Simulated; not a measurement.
A series of calculations on AlGeH₅Te

Part 1: Relaxation

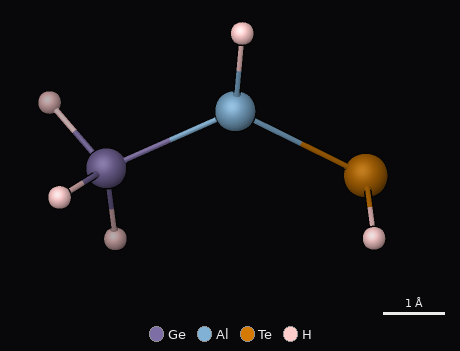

Starting structure of AlGeH5Te. The picture is a ball-and-stick view, seen at a tilt.

The run was meant to prepare an end point of a later path (torsion) calculation, from a guessed geometry; whether the relaxed structure still is that end point isn't judged here.

All numbers below come from an electronic-structure code, RKS PBE-D4/def2-SVPD.

The input:
```yaml
crystal:
  periodic: [false, false, false]
  atoms:
    - { symbol: Ge, position_ang: [-0.8991, 1.1382, -0.0806] }
    - { symbol: Al, position_ang: [0.9679, -0.2995, -0.3783] }
    - { symbol: Te, position_ang: [0.6115, -2.8812, -0.2944] }
    - { symbol: H, position_ang: [-2.1493, 0.3409, 0.1214] }
    - { symbol: H, position_ang: [-1.1162, 2.0505, -1.3785] }
    - { symbol: H, position_ang: [-0.7177, 2.1112, 1.1382] }
    - { symbol: H, position_ang: [2.4531, 0.3199, -0.6124] }
    - { symbol: H, position_ang: [0.942, -2.8371, 1.4289] }
basis:
  gaussian: { orbitals: def2-SVPD }
hamiltonian:
  xc: pbe
  dispersion: d4
relax:
  f_tol: 0.015
  max_steps: 40
```

Run as
```bash
dft run input.yaml --threads 2 --pin off --max-ram 3072MiB --backend cpu --events-out ev --progress --plain --runs-dir out
```

What does the optimiser find from here?

The atom that moves furthest after the best rigid fit is H8 (1.43 Å). Largest moves by element: H 1.43 Å, Te 0.84 Å, Al 0.36 Å, Ge 0.18 Å. Among the contacts that change: Ge1–Al2 2.375 → 2.478 Å, Te3–H8 1.755 → 1.682 Å, Al2–Te3 2.608 → 2.548 Å, Ge1–H4 1.496 → 1.553 Å. Among the angles between lasting bonds that change: Ge1–Al2–H7 120.4° → 125.7°, Ge1–Al2–Te3 119.2° → 115.9°, Al2–Te3–H8 88.9° → 91.4°. Among other motions, groups turn about Al2–Te3 by about 90°. Over 14 geometry steps the energy falls by 11.3 kcal/mol. Largest force component: 1.4 eV/Å at the start, 0.0045 eV/Å at the end. Cost: 29 s on 2 threads of AMD EPYC 9R14 (Zen 4), with other jobs on the host, peak memory 0.22 GiB.

The structure at the end:

```xyz
8

Ge   -0.9993    1.2763   -0.1428
Al    0.8783   -0.3372   -0.0293
Te    0.2409   -2.7563    0.4525
H    -2.3752    0.5924    0.0800
H    -1.0652    1.9996   -1.5166
H    -0.8628    2.3885    0.9341
H     2.4227    0.0139   -0.2281
H     1.8528   -3.2343    0.3944
```

The end point in the same view:

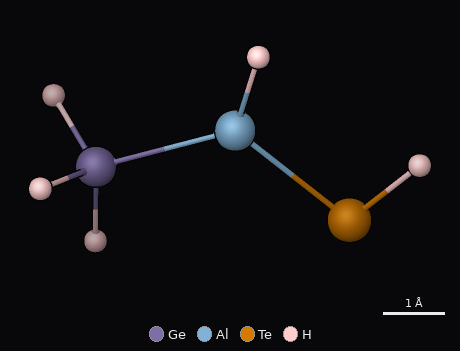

Part 2: Relaxation

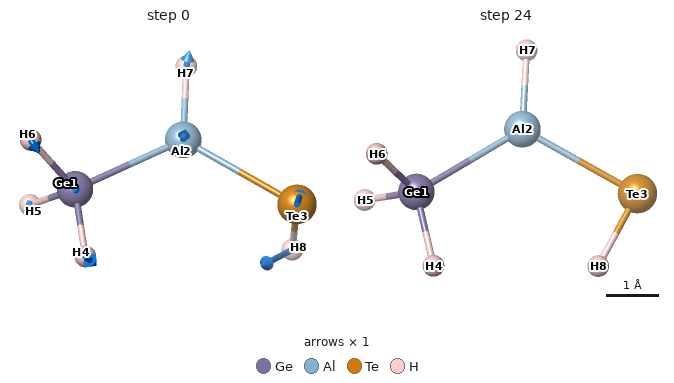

The structure of AlGeH5Te before (left) and after (right) a relaxation, at one scale. The blue arrows give the displacements, at their true length.

Style: ball-and-stick. Shown at a tilt.

The run was meant to prepare an end point of a later path (torsion) calculation, from a guessed geometry; whether the relaxed structure still is that end point isn't judged here.

Computed with RKS PBE-D4/def2-SVPD.

The input:
```yaml
crystal:
  periodic: [false, false, false]
  atoms:
    - { symbol: Ge, position_ang: [-0.8991, 1.1382, -0.0806] }
    - { symbol: Al, position_ang: [0.9679, -0.2995, -0.3783] }
    - { symbol: Te, position_ang: [0.6115, -2.8812, -0.2944] }
    - { symbol: H, position_ang: [-2.1493, 0.3409, 0.1214] }
    - { symbol: H, position_ang: [-1.1162, 2.0505, -1.3785] }
    - { symbol: H, position_ang: [-0.7177, 2.1112, 1.1382] }
    - { symbol: H, position_ang: [2.4531, 0.3199, -0.6124] }
    - { symbol: H, position_ang: [0.29013, -2.85919, -2.01985] }
basis:
  gaussian: { orbitals: def2-SVPD }
hamiltonian:
  xc: pbe
  dispersion: d4
relax:
  f_tol: 0.015
  max_steps: 40
```

Launched with:
```bash
dft run input.yaml --threads 2 --pin off --max-ram 3072MiB --backend cpu --events-out ev --progress --plain --runs-dir out
```

Summarise the run.

Answer. H8 moves most after the best rigid fit: 1.39 Å. By element the largest moves are H 1.39 Å, Te 0.87 Å, Al 0.29 Å, Ge 0.15 Å. Near-neighbour distances that change, for instance: Ge1–Al2 2.375 → 2.477 Å, Te3–H8 1.755 → 1.682 Å, Al2–Te3 2.608 → 2.547 Å, Ge1–H4 1.496 → 1.552 Å. Bond angles that change, for instance: Ge1–Al2–H7 120.4° → 126.2°, Te3–Al2–H7 120.4° → 115.0°. Among other motions, groups turn about Al2–Te3 by about 90°. Over 22 accepted moves (24 points after the start) the energy falls by 11.6 kcal/mol. Largest force component: 1.4 eV/Å at the start, 0.0046 eV/Å at the end. The line search rejected the trial steps at points 12, 18 of the run, counted from 0. The forces were under the threshold at step 13 (counted from 0), but the run went on from there.

Part 3: Path

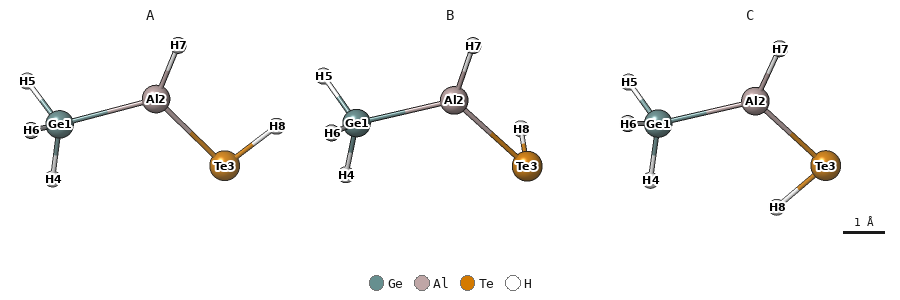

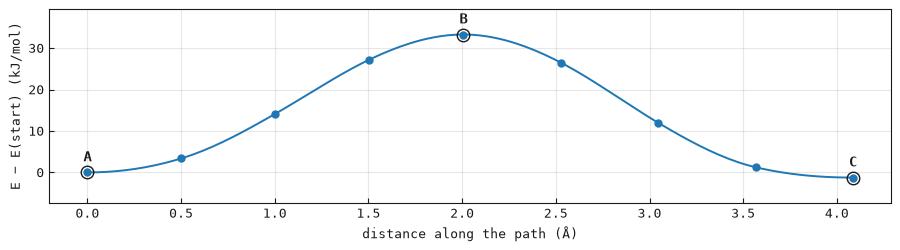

A search for the minimum-energy path of AlGeH₅Te by the nudged elastic band. Images are numbered from 0 (start) to 8 (end). Frames A to C are images 0, 4, 8. A ball-and-stick model, seen at a tilt.

Theory: RKS PBE-D4/def2-SVPD.

Input
```yaml
crystal:
  periodic: [false, false, false]
  atoms:
    - { symbol: Ge, position_ang: [-1.007582, 1.268067, -0.157872] }
    - { symbol: Al, position_ang: [0.882124, -0.327708, -0.001833] }
    - { symbol: Te, position_ang: [0.253669, -2.76201, 0.409606] }
    - { symbol: H, position_ang: [-2.383329, 0.565733, -0.001415] }
    - { symbol: H, position_ang: [-1.028442, 2.016705, -1.519471] }
    - { symbol: H, position_ang: [-0.925084, 2.360831, 0.94404] }
    - { symbol: H, position_ang: [2.42904, 0.043273, -0.133983] }
    - { symbol: H, position_ang: [1.871804, -3.221991, 0.405228] }
basis:
  gaussian: { orbitals: def2-SVPD }
hamiltonian:
  xc: pbe
  dispersion: d4
neb:
  order_check: false
  images: 7
  f_tol: 0.05
  max_iterations: 60
  initial_path: idpp
  final_atoms:
    - { symbol: Ge, position_ang: [-0.85914419, 1.03139913, -0.12075541] }
    - { symbol: Al, position_ang: [1.3154831, -0.14950014, -0.00250187] }
    - { symbol: Te, position_ang: [1.32583397, -2.67837203, 0.29985321] }
    - { symbol: H, position_ang: [-2.04439213, 0.06649787, 0.15129949] }
    - { symbol: H, position_ang: [-1.093467, 1.66445508, -1.5207175] }
    - { symbol: H, position_ang: [-0.95688926, 2.1898102, 0.91009881] }
    - { symbol: H, position_ang: [2.76047735, 0.52377498, -0.10514009] }
    - { symbol: H, position_ang: [-0.35570184, -2.70516509, 0.33216337] }
```

Command:
```bash
dft run input.yaml --threads 2 --pin off --max-ram 3072MiB --backend cpu --events-out ev --progress --plain --runs-dir out
```

Question: Read off the barrier and say what moves.

Answer: Forward barrier 33.3 kJ/mol, backward barrier 34.5 kJ/mol, with image 4 at the top; the reaction energy is −1.3 kJ/mol. The motion is a rotation about the Al2–Te3 bond by about 180°. No bond forms or breaks between the ends. Among the angles between lasting bonds that change up to the highest image: Al2–Te3–H8 91.4° → 83.6°, Ge1–Al2–H7 125.7° → 120.7°. The band converged in 6 iterations. The largest component of the band force went from 1.5 to 0.045 eV/Å. The climbing image converged on the top of the path. Its vibrational analysis gives 2 imaginary modes over 30i cm⁻¹, so it isn't confirmed as a transition state.
